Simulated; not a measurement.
# The potential step between two gates: 1T-SiS2 under 2H-WSe2, AB

Two oppositely charged gates put a neutral stack in a displacement field D. The voltage between them is D/ε₀ times an electrical distance, shorter than the real one because the stack screens.

**Method.** Plane waves with PAW datasets (the program's set soft_2), PBE-D3(BJ); isolated slab, charged sheets 4 Å from the outer atoms behind model barriers, atoms held. Voltages count from the uncharged case.

| run | D/ε₀ (V/nm) | step in an electron's potential, upper less lower gate (eV) |
| --- | --- | --- |
| run 1 | −3.619 | −2.519 |
| run 2 | −1.810 | −1.256 |
| run 3 | 0.000 | 0.000 |
| run 4 | 1.810 | 1.224 |
| run 5 | 3.619 | 2.403 |
| run 6 | 5.428 | ? |

**Question.** What value belongs in the row marked “?”, and how far can the other rows tell?

A least-squares line through the 5 rows shown has slope 0.6810 and intercept −0.0296; no row lies more than 0.032 eV off it. The size of the slope, 0.681 nm, is the electrical distance; the sheets are 1.704 nm apart, and screening reaches beyond the outer atoms. At 5.428 it gives 0.6810 × 5.428 + (−0.0296) = 3.667 eV, beyond the rows fitted. Rounding and scatter of the rows alone allow about ±0.048 eV there.

The run itself gives 3.558 eV: a miss of −0.109 eV, or 3.1 % of the value. Screening changes with the field.

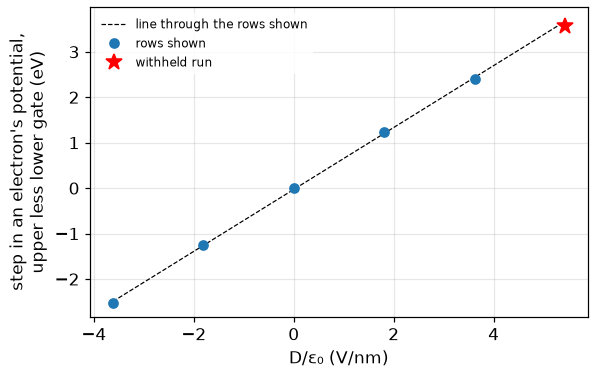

The fit and the withheld run.

**Limits.** The gates are model sheets, not atoms. Spin-orbit coupling is left out, which changes the bands of elements this heavy.

Measured cost of this study's runs, whether or not they are used above (PBE-D3(BJ), SiWSe2S2, 6 atoms, cutoff 420 eV), all on 4 threads of AMD EPYC 9R14 (Zen 4), shared host:

| run | k-mesh | runs | wall time |
| --- | --- | --- | --- |
| cell relaxation | 12×12×1 | 1 | 59 s |
| SCF, bands and DOS | 24×24×1 | 3 | 31 to 32 s each |
| SCF and bands | 24×24×1 | 3 | 32 to 34 s each |
